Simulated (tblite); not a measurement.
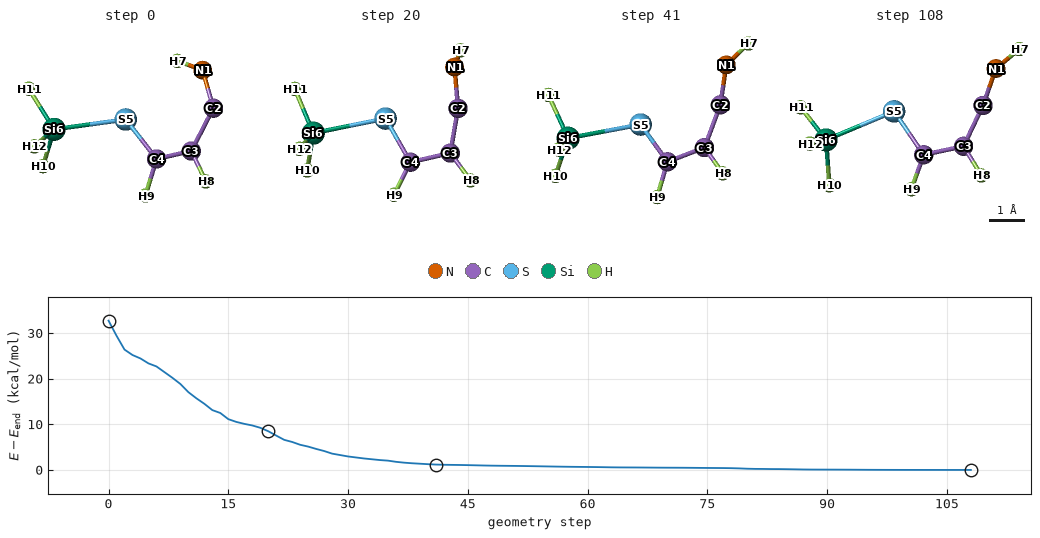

Frames of a relaxation of C₃H₆NSSi (multiplicity 2), marked on the history of the run. The picture is a ball-and-stick view, seen at a tilt.

All numbers below come from tblite 0.8.0, GFN2-xTB geometry optimisation, gas phase. 

Describe the path.

The energy falls by 32.7 kcal/mol in 108 geometry steps. H7 moves most after the best rigid fit: 1.97 Å. By element the largest moves are H 1.97 Å, N 0.67 Å, C 0.47 Å, S 0.41 Å, Si 0.39 Å. Some distances before and after: C2–C3 1.441 → 1.332 Å, C3–C4 1.297 → 1.391 Å, C4–H9 1.119 → 1.075 Å, S5–Si6 2.110 → 2.152 Å. Among the angles between lasting bonds that change: N1–C2–C3 124.9° → 167.0°, C4–S5–Si6 114.9° → 100.5°, S5–Si6–H11 113.1° → 103.0°. Among other motions, groups turn about S5–Si6 by about 25°. From step 0 to 20: H7 moves most (0.74 Å), energy −24.3 kcal/mol. From step 20 to 41: H7 moves most (1.01 Å), energy −7.31 kcal/mol. From step 41 to 108: H10 moves most (0.60 Å), energy −1.18 kcal/mol.

The GFN2-xTB geometry optimisation behind this (12 atoms in its input) took 0.65 s of wall time on one thread of Arm Neoverse V1, with a peak memory of 0.18 GiB. The host was shared with other jobs.
